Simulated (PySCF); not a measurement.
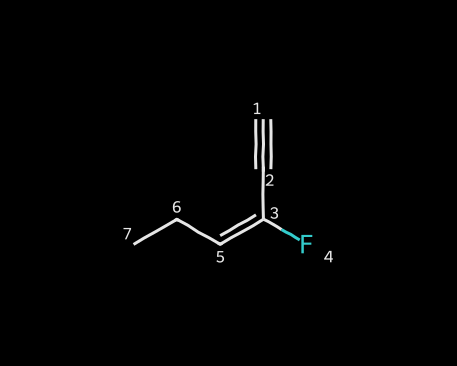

A structural formula, with wedges where it has stereocentres; small numbers name the atoms. The configuration is that of a computed structure (GFN2-xTB).

Assign CIP descriptors.

Answer. C3=C5: E.

Write the isomeric SMILES.

Answer. C#C/C(F)=C\CC

Timing: the TDDFT wB97X-D/def2-SVPD run behind this (14 atoms in its input) took 34 s of wall time on one thread of Arm Neoverse V2, with a peak memory of 0.82 GiB. The host was shared with other jobs.
